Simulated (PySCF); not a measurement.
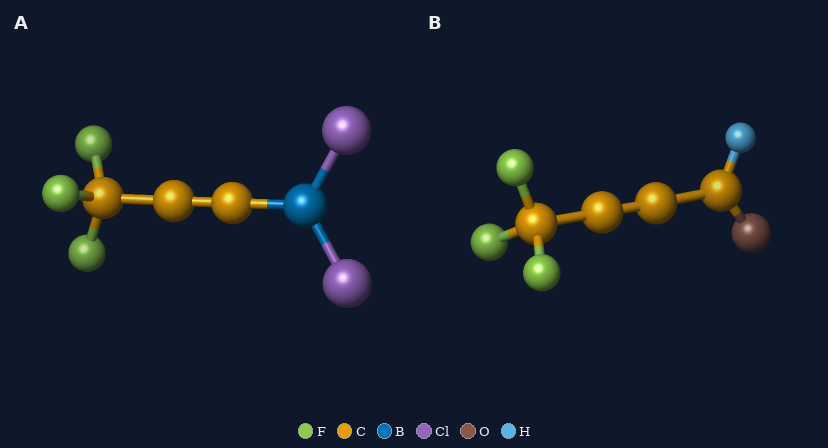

Two related species, optimised with PBE0-D3(BJ)/def2-SVP; properties computed with PySCF 2.14.0. Both: charge 0, singlet.

Question: What are A and B?

Answer: A is C3BCl2F3 (FC(F)(F)C#CB(Cl)Cl), B is C4HF3O (O=CC#CC(F)(F)F).

Compare them. With PBE0/pcSseg-1: dipole moment (D), HOMO–LUMO gap (eV), HOMO energy (Kohn–Sham orbital) (eV).

| quantity | A | B |
| --- | --- | --- |
| dipole moment (D) | 0.76 | 1.91 |
| HOMO–LUMO gap (eV) | 6.25 | 5.91 |
| HOMO energy (Kohn–Sham orbital) (eV) | −9.25 | −8.74 |

Each is one conformer, and no frequency run is at hand to confirm it as a minimum.

Time and hardware: 4 timed runs behind this (inputs of 9 atoms) needed 22 to 74 s of wall time each, on one thread of Arm Neoverse N1 or Arm Neoverse V1. The hosts were shared with other jobs, which can slow a run.
